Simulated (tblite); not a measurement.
# Energy and gradient calculation, with input and output: C2H3BrSi

C2H3BrSi, SMILES BrC1=C[SiH2]1, computed with GFN1-xTB, R-SCC (tblite 0.8.0).

A bond length was changed on purpose from its optimised value.

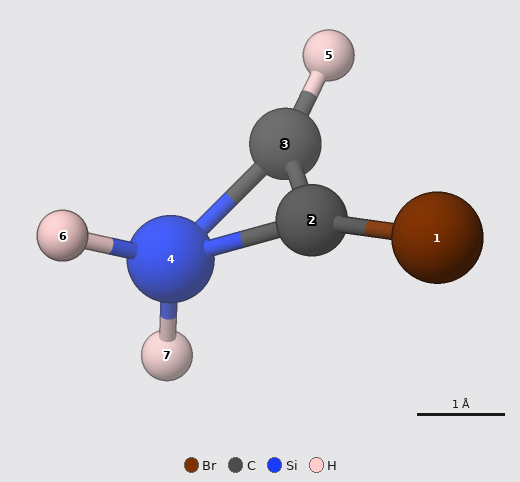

Figure 1. The input geometry (ball-and-stick view, seen at a tilt; atoms are numbered from 1 in the order of the input). Bond lengths as drawn: Br–C 1.90 Å, C–C 1.33 Å, C–H 1.24 Å, C–Si 1.87 to 1.88 Å and H–Si 1.45 Å.

**Summary**

| quantity | value |
| --- | --- |
| outcome | converged |
| total energy | −11.473101 hartree |
| basis functions | 32 |
| largest force | 4.262 eV/Å |
| HOMO | −10.76 eV |
| LUMO | −7.26 eV |
| dipole moment | 2.77 D |
| hardware | 1 thread of Intel Xeon @ 2.50GHz (Skylake/Cascade Lake), 189 GiB of memory available, shared host |
| peak memory | 0.067 GiB |

**The input (script.py)**
```python
import json
import numpy as np
from tblite.interface import Calculator

symbols = ["Br", "C", "C", "Si", "H", "H", "H"]
numbers = np.array([35, 6, 6, 14, 1, 1, 1])
positions = np.array([  # bohr
    [-2.955350, -4.321055, 0.679007],
    [-1.036541, -1.322268, 0.163376],
    [1.324653, -0.619365, 0.688531],
    [-0.452181, 1.991424, -0.927695],
    [3.211098, -1.558514, 1.693724],
    [-1.479417, 4.084749, 0.523539],
    [-0.088919, 2.480126, -3.607289],
])

calc = Calculator("GFN1-xTB", numbers, positions, charge=0, uhf=0)
calc.set("verbosity", 0)
calc.set("accuracy", 0.1)
sp = calc.singlepoint()

print(f"Total energy: {sp.get('energy'):.8f} Eh")
eps = np.atleast_2d(sp.get("orbital-energies")) * 27.211386
occ = np.atleast_2d(sp.get("orbital-occupations"))
filled = occ.sum(axis=0) if eps.shape[0] == 1 else occ[0]
homo = np.nonzero(filled > 0.5)[0].max()
print(f"HOMO {eps[0, homo]:.4f} eV")
if homo + 1 < eps.shape[1]:
    print(f"LUMO {eps[0, homo + 1]:.4f} eV, gap {eps[0, homo + 1] - eps[0, homo]:.4f} eV")
mu = sp.get("dipole") * 2.541746
print(f"dipole: {np.linalg.norm(mu):.4f} D, components " + " ".join(f"{c:.4f}" for c in mu))
q = sp.get("charges")
g = sp.get("gradient")
print("atom     charge      dE/dx        dE/dy        dE/dz   (Eh/bohr)")
for i, s in enumerate(symbols):
    print(f"{s:<2}{i + 1:<3} {q[i]:9.4f} {g[i, 0]:12.7f} {g[i, 1]:12.7f} {g[i, 2]:12.7f}")
print(f"gradient norm {np.linalg.norm(g):.6f} Eh/bohr")
out = {k: np.asarray(sp.get(k)).tolist() for k in ("energy", "gradient", "charges", "dipole", "orbital-energies", "orbital-occupations")}
out.update(symbols=symbols, positions=(positions * 0.529177210903).tolist())
json.dump(out, open("results.json", "w"))
```

Launch command:
```bash
python script.py
```

**Output**
```
Total energy: -11.47310068 Eh
HOMO -10.7604 eV
LUMO -7.2627 eV, gap 3.4977 eV
dipole: 2.7665 D, components 0.5103 2.5882 -0.8332
atom     charge      dE/dx        dE/dy        dE/dz   (Eh/bohr)
Br1     -0.0845   -0.0023491    0.0023263   -0.0017196
C 2      0.0081    0.0320222   -0.0017008    0.0115272
C 3     -0.1113   -0.0787140   -0.0022003   -0.0258509
Si4      0.2510   -0.0027559    0.0186234   -0.0079788
H 5      0.0213    0.0534412   -0.0186643    0.0254245
H 6     -0.0422   -0.0018629    0.0019840    0.0025287
H 7     -0.0423    0.0002185   -0.0003684   -0.0039312
gradient norm 0.111096 Eh/bohr
```

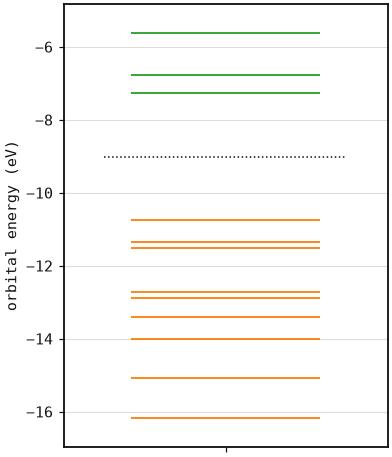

Figure 2. Orbital energies near the frontier; the dotted line parts filled from empty levels, and levels within 0.02 eV of each other stand side by side. Highest filled −10.76 eV, lowest empty −7.26 eV, 3.50 eV apart.

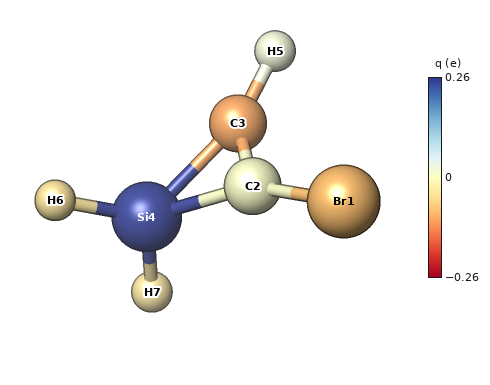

Figure 3. Mulliken charges, as the colour of each atom (ball-and-stick view, seen at a tilt; atoms are numbered from 1 in the order of the input). By element: Br −0.08, C −0.11 to +0.01, Si +0.25 and H −0.04 to +0.02 e.

Cost: the tblite run behind this (7 atoms in its input) needed 0.36 s on one thread of Intel Xeon at 2.5 GHz (Skylake/Cascade Lake). The machine was shared with other jobs.
